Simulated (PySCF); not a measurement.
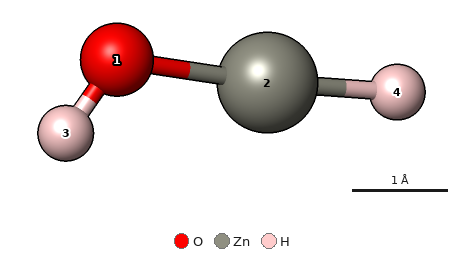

Figure 1. The structure as given in the input (ball-and-stick view, seen at a tilt; atoms are numbered from 1 in the order of the input). Sticks mark near contacts.

# Excited-state calculation of ZnH₂O

- system: ZnH₂O, multiplicity 2
- method: TDDFT (TPSS)/LANL2TZ, ROKS, core potentials lanl2tz, SMD solvent water (PySCF 2.14.0)

The geometry comes from this level: PBE0-D4/def2-TZVP.

### The input (run.py)
```python
# [OH][ZnH]
from pyscf import gto, dft, tdscf, solvent

molecule = gto.Mole()
molecule.atom = '''
O      0.724143    -1.844940     1.031790
Zn     0.137572     1.121175    -0.417818
H     -0.576744    -3.099907     0.942217
H     -0.180091     3.709910    -1.594740
'''
molecule.ecp = {'Zn': 'lanl2tz'}
molecule.max_memory = 1860
molecule.spin = 1
molecule.verbose = 3
molecule.basis = {'default': 'lanl2tz', 'O': '6-311g**', 'H': '6-311g**'}
molecule.unit = 'bohr'
molecule.build()

mf = dft.RKS(molecule)
mf.xc = 'tpss'
mf = mf.density_fit(auxbasis='def2-universal-jkfit')
mf = mf.SMD()
mf.with_solvent.solvent = 'water'
mf.kernel()
if not mf.converged:
    mf = mf.newton().run(mf.mo_coeff, mf.mo_occ)

etot = mf.e_tot
print('E = %.10f Eh' % etot)

td = tdscf.TDDFT(mf)
td.nstates = 4
td.singlet = False
td.kernel()
td.analyze()
roots = td.e * 27.211386
```

Run on 1 thread of AMD EPYC 7571, 128 GiB of memory available, shared host.

Launch command:
```bash
OMP_NUM_THREADS=1 python run.py
```

### The program's output
```
RuntimeError: Electron number 22 and spin 1 are not consistent
Note mol.spin = 2S = Nalpha - Nbeta, not 2S+1
```

### Outcome

```csv
quantity,value
outcome,refused by the program
```

### What went wrong

Some settings of this run were drawn to be unusual or wrong (tied set to false; mult set to 2 (from 1)). The program refused the input: “RuntimeError”

The PySCF run behind this (4 atoms in its input) lasted 1.6 s of wall time on one thread of AMD EPYC 7571. The machine was shared with other jobs, which can slow a run.
